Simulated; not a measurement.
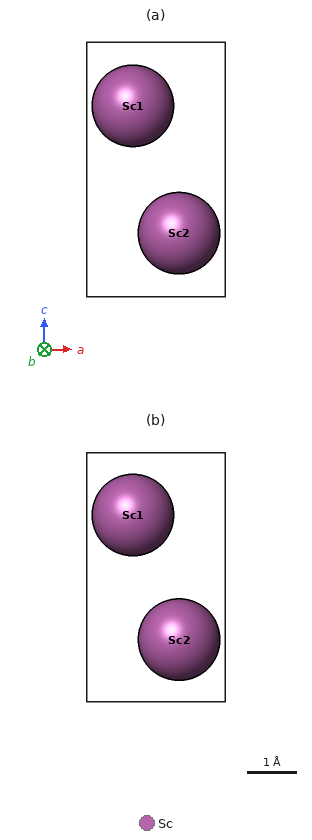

The structure of a crystal of Sc (built on the hcp type) (coarse preliminary run) before (top) and after (bottom) a relaxation, at one scale.

Style: spheres-only. Shown: the cell of the calculation, along the b axis.

These are results of DFT PBE, scalar-relativistic, plane waves, PAW, not measurements. Set-up: plane-wave cutoff 600 eV; k-point mesh 8 × 8 × 4; occupations gaussian; smearing width 0.05 eV; no spin polarisation; cell and atoms relaxed; force threshold 0.03 eV/Å; at most 60 steps.

What changed between the two?

Answer. Over 1 accepted move (2 points after the start) the energy falls by 3.6 meV per atom. All forces vanish by symmetry, so only the cell relaxes. The pressure goes from −0.90 to 0.18 GPa. The SCF was repeated once at an unchanged geometry on a basis and grid sized afresh for the cell, which shifted the energy by less than 0.05 meV per atom at most. The atoms keep their places relative to the cell (all moves are under 0.005 Å). The drawn cell changes as follows: a = b 3.310 → 3.312 Å (+0.1 %), c 5.276 → 5.161 Å (−2.2 %); the volume changes by −2.1 %. Among the contacts that change: Sc1–Sc2 3.258 → 3.212 Å. The space group stays P6_3/mmc (No. 194).

Run time: a run of the PBE cell relaxation behind this (2 atoms in its input) took 2.2 s (wall time) on 4 threads (processor not recorded). The program was a development build.
